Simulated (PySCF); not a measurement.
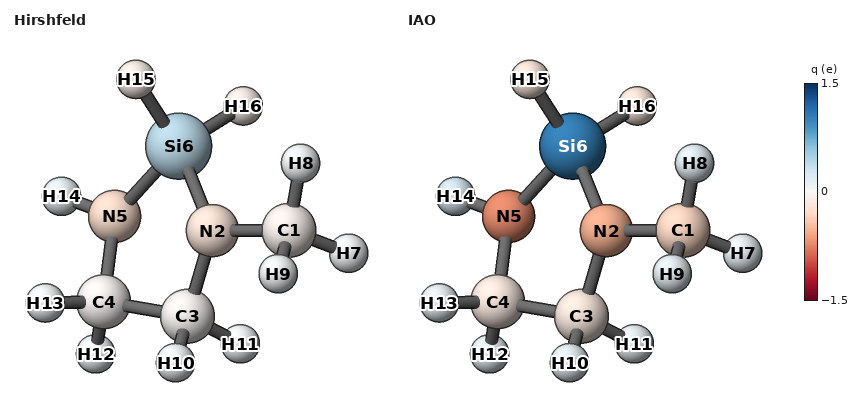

Atomic charges of one calculation by 2 schemes, on one colour scale. Computed geometry: GFN2-xTB optimisation. No frequency run is at hand to confirm it as a minimum. Method: PBE0/pcSseg-1 (PySCF 2.14.0).

Question: Which scheme gives the most polar picture (largest mean size of the charges)?

Answer: The IAO charges are the largest in size here.

Question: On which atom do the schemes disagree most?

Answer: On Si6 (from 0.39 to 1.01 e).

List the charges (e), one line for each set of equivalent atoms.

```
atom  Hirshfeld    IAO
  C1      −0.07  −0.30
  N2      −0.18  −0.52
  C3      −0.03  −0.14
  C4      −0.03  −0.14
  N5      −0.26  −0.69
 Si6       0.39   1.01
  H7       0.03   0.11
  H8       0.05   0.14
  H9       0.04   0.13
 H10       0.04   0.13
 H11       0.03   0.11
 H12       0.04   0.14
 H13       0.03   0.11
 H14       0.11   0.25
 H15      −0.10  −0.17
 H16      −0.10  −0.17
```

The geometry is semi-empirical. Around Si such bond lengths and angles can be off by a tenth of an ångström or more and by several degrees, and values that hang on the shape move with them.

The PBE0/pcSseg-1 NMR shielding run behind this (16 atoms in its input) took 28 s on one thread of Arm Neoverse V1, with a peak memory of 0.73 GiB. The host was shared with other jobs, which can slow a run.
